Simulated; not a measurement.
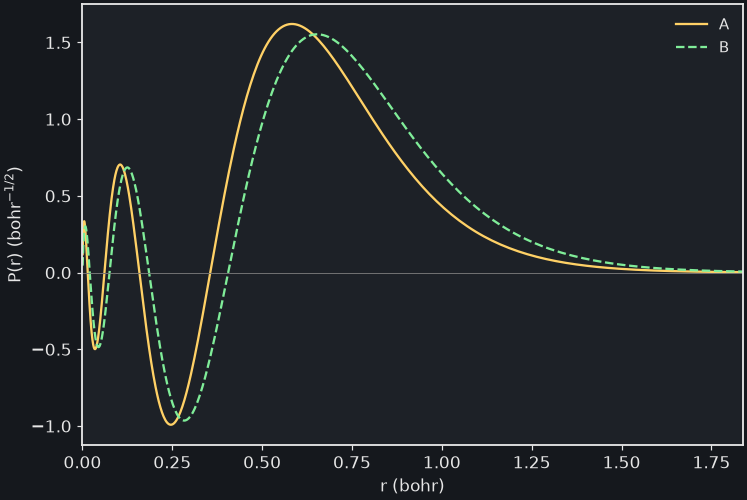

The plutonium ion Pu³¹⁺ in [Kr] 4d10 4f14 5s2 5p1 was computed at two levels of relativity: the Dirac run; the non-relativistic run. Computed with the in-house radial solver. Models: Dirac Kohn-Sham, BLYP, spin-unpolarised, spherical densities, point nucleus and non-relativistic Kohn-Sham, BLYP, spin-unpolarised, spherical densities, point nucleus.

The plot shows P(r) = r R(r) of the 5s orbital in both runs (large components where relativistic).

Question: Which curve belongs to which run?

Answer: A is the Dirac run (⟨r⟩ = 0.590 bohr, eigenvalue −1121 eV); B is the non-relativistic run (⟨r⟩ = 0.656 bohr, eigenvalue −1008 eV). Relativity contracts s and p1/2 orbitals.

Cost: of two timed runs behind this, the shorter took 0.12 s of wall time and the longer 0.17 s, on one thread (processor not recorded).
